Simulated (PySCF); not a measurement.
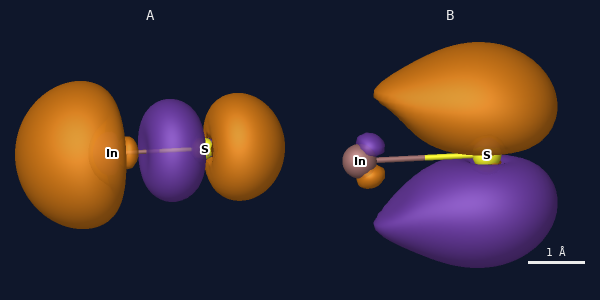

Figure. InS (charge −1). Two frontier orbitals, each drawn at the value that holds 80 % of its norm (orange and purple are the two phases), in no order; of a degenerate pair one member is drawn.

Core potentials replace the inner electrons of In.

The calculation used PBE0/def2-SVPD, non-relativistic Hamiltonian with scalar-relativistic core potentials where named, at a bond length of 2.354 Å in PySCF.

Label each orbital by symmetry, say whether it is occupied, and order them by energy.

Orbital B: π, occupied, −1.17 eV; mainly on S (90 %).
Orbital A: σ, occupied, −0.93 eV; shared between the atoms (In 55 %, S 45 %).
